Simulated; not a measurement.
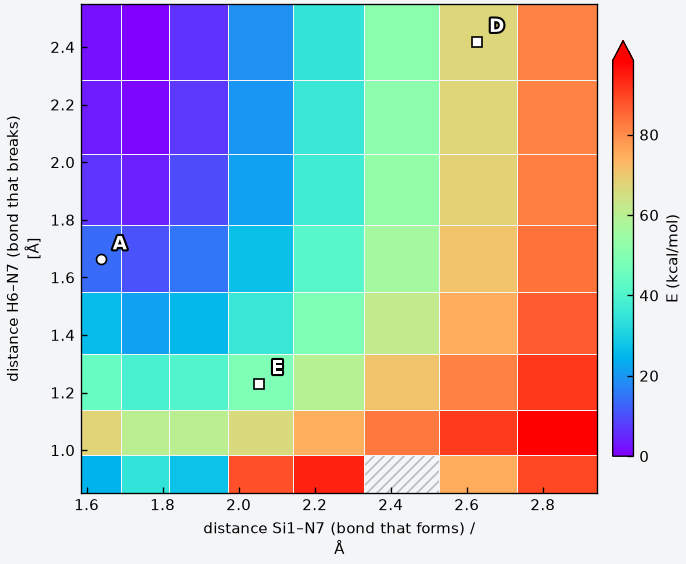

The reacting system ClH₆NSi (fragments ClH₂Si + H₂ + H₂N where the first distance is long, ClH₄NSi + H₂ where the second is long). Coordinates scanned: (1) distance Si1–N7 (bond that forms); (2) distance H6–N7 (bond that breaks). Relaxed at each point: all other coordinates. The scan uses an 8 × 8 grid. At 1 point there is no value. Points are written as (first, second). Energies: kcal/mol, counted from the lowest grid point. Energies and slopes of some neighbouring points disagree (a jump in structure or state, or too coarse a mesh). The reference is spin-restricted, so regions where a bond is pulled apart into radicals lie too high. Method: RKS r2SCAN-D4/def2-SVP.

Drawn: one coloured cell a grid point, one colour for all values above the top of the scale, hatched blanks where no value was computed, lettered points.

> Is D the lowest point of the computed grid?

No. D lies 67 kcal/mol above the lowest grid point, which is at (1.743 Å, 2.418 Å).

> Rank the lettered points by energy, lowest first.

A (14 kcal/mol), E (49 kcal/mol), D (67 kcal/mol).

Time and hardware: the run behind this (9 atoms in its input) took 20 min of wall time on one thread of Intel Xeon 6975P-C (Granite Rapids). Launch command: `dft run input.yaml --threads 1 --pin off --max-ram 2560MiB --backend cpu --events-out ev --progress --plain --runs-dir out`. The host was shared, so the time is rough. The program was a development build.
